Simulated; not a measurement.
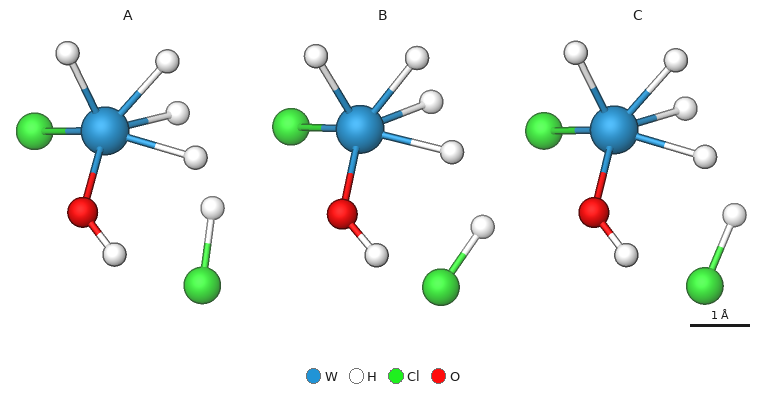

3 geometries from one relaxation of WH6OCl2, in shuffled order. Style: ball-and-stick. Shown from a free direction.

The run was meant to prepare an end point of a later path (reaction) calculation, from a guessed geometry; whether the relaxed structure still is that end point isn't judged here.

Theory: RKS CAM-B3LYP-D4/def2-SVP. Set-up: no spin polarisation; force threshold 0.03 eV/Å; at most 50 steps.

Q: Order the frames from highest to lowest energy.

A: A, C, B. They are steps 0, 2, 10, at +1.19 kcal/mol, +0.70 kcal/mol relative to the last. Over 9 accepted moves (10 points after the start) the energy falls by 1.19 kcal/mol. The largest force component goes from 0.82 to 0.018 eV/Å. The line search rejected the trial step at point 3 of the run, counted from 0. The atom that moves furthest after the best rigid fit is an H atom (0.43 Å). By element the largest moves are H 0.43 Å, Cl 0.31 Å, O 0.10 Å, W 0.03 Å. Among the contacts that change: H–W 2.906 → 3.310 Å, Cl–W 3.589 → 3.447 Å, Cl–H 1.334 → 1.290 Å, H–W 1.710 → 1.681 Å. Cost: 28 s on 4 threads of Arm Neoverse V2, on a shared host, peak memory 0.32 GiB.
